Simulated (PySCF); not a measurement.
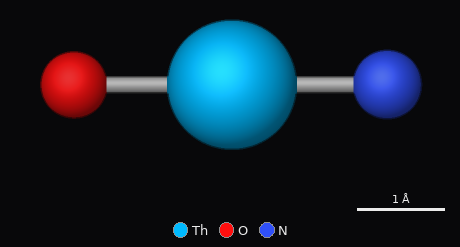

This is the input geometry for a relaxation of ThNO (charge −1). Style: ball-and-stick. Shown face on.

Level of theory: RKS PBE, Th Stuttgart RSC 1997 with ECP60, O def2-SVP, N def2-SVP; non-relativistic Hamiltonian with scalar-relativistic core potentials; density fitting (PySCF 2.14.0).

Input
```
mol = gto.M(atom='''
Th     0.00000    -0.00000    -0.01554
O      0.00000     0.00000     1.80926
N      0.00000    -0.00000    -1.80904''',
    basis={'Th': 'Stuttgart RSC 1997', 'O': 'def2-SVP', 'N': 'def2-SVP'},
    ecp={'Th': 'Stuttgart RSC 1997'},
    charge=-1, spin=0)
mf = dft.RKS(mol, xc='PBE')
mf.grids.atom_grid = (50, 194)  # f atoms: at least (60, 302), unpruned
mf = mf.density_fit()  # Th AutoAux, O def2-universal-JKFIT, N def2-universal-JKFIT
mf.conv_tol = 1e-08; mf.max_cycle = 55
mf.kernel(dm0)
# quasi-Newton relaxation in Cartesian coordinates to a largest gradient under 0.00045 Eh/bohr, steps kept in the point group
```

Run as
```bash
OMP_NUM_THREADS=2 python run.py
```

**Where does the relaxation end?**

The atom that moves furthest after the best rigid fit is O2 (0.14 Å). Largest moves by element: O 0.14 Å, N 0.12 Å, Th 0.03 Å. Among the contacts that change: Th1–O2 1.825 → 1.997 Å, Th1–N3 1.793 → 1.882 Å. Over 4 geometry steps the energy falls by 13.4 kcal/mol. Largest force component: 5.5 eV/Å at the start, 0.0084 eV/Å at the end.

The structure at the end:

```xyz
3

Th    0.0000    0.0000   -0.0433
O     0.0000    0.0000    1.9535
N     0.0000    0.0000   -1.9255
```

After the run, drawn alike:

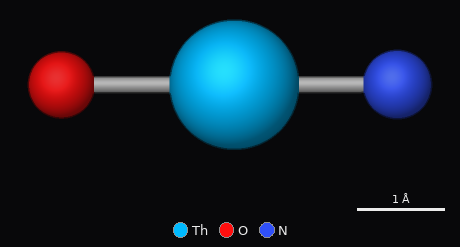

Limits of the set-up: the basis has no diffuse functions, which an anion needs.

The PySCF run behind this (3 atoms in its input) took 55 s on 2 threads of Arm Neoverse V2. The host was shared with other jobs.
